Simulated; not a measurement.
Al4Fe3Co

```xyz
8
Lattice="4.0581 0.0000 0.0000 0.0000 4.0581 0.0000 0.0000 0.0000 5.7324" Properties=species:S:1:pos:R:3 pbc="T T T"
Al    0.0000    2.0291    4.3138
Al    0.0000    2.0291    1.4186
Al    2.0291    0.0000    4.3138
Al    2.0291    0.0000    1.4186
Co    2.0291    2.0291    0.0000
Fe    0.0000    0.0000    0.0000
Fe    0.0000    0.0000    2.8662
Fe    2.0291    2.0291    2.8662
```

Space group P4/mmm; a structure generated by program, which may or may not match a known phase; spin-polarised.

The calculation used an electronic-structure code, DFT PBE, scalar-relativistic, plane waves, PAW.

In a PAW calculation such maps are meaningful between the atoms, not at the nuclei.

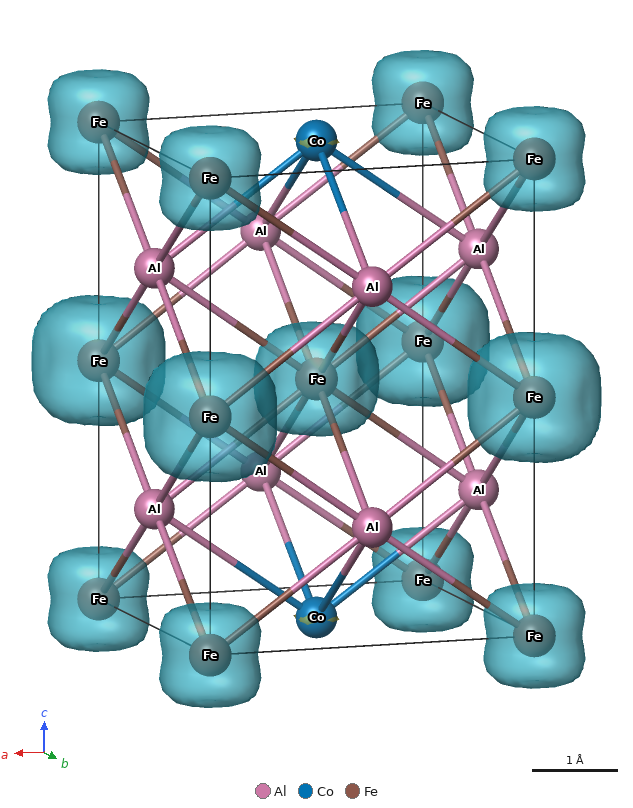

Figure 1. Isosurfaces of the spin density (up minus down) at +0.08 (yellow) and −0.08 e/Å³ (cyan), seen at an oblique angle. Sticks mark near contacts.

Question: Describe the spin distribution.

Answer: The spin density sits on Fe: −0.4 μB, −0.6 μB and −1.0 μB in one cell of 8 atoms: parallel moments (a ferromagnetic arrangement) in this solution. The cell of the calculation (8 atoms) carries 1.8 μB of net spin moment.

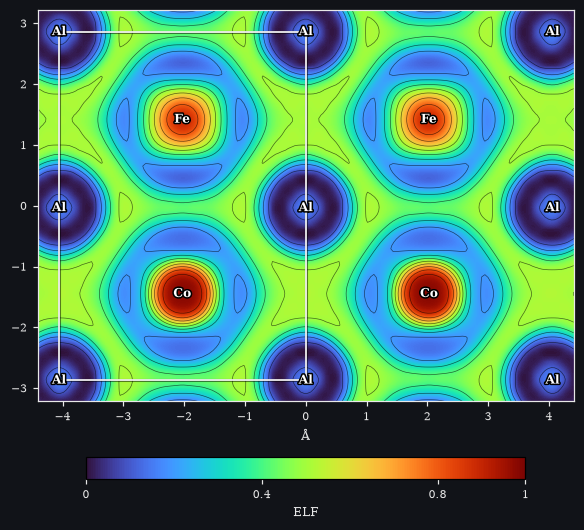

Figure 2. ELF on the (010) plane of the conventional cell.

Question: What does the map show?

Answer:
- The section cuts through Al, Co and Fe sites.
- Al–Co (2.48 Å): the ELF is about 0.40 at the midpoint.
- Al–Fe (2.49 Å): the ELF is about 0.40 at the midpoint.
- The features right at Co and Fe lie inside the PAW spheres, where the map follows smoothed inner orbitals and isn't to be read closely.

Question: Does the calculation make it a metal, or give it a gap?

Answer: It is gapless in this calculation (a metal or semimetal).

The PBE cell relaxation behind this (8 atoms in its input) took 54 s on 4 threads of Intel Xeon 6975P-C (Granite Rapids), with a peak memory of 1 GiB. Launch command: `dft run input.yaml --threads 4 --pin off --max-ram 8192MiB --backend cpu --events-out ev --progress --plain --runs-dir out`. The host was shared with other jobs. The program was a development build.
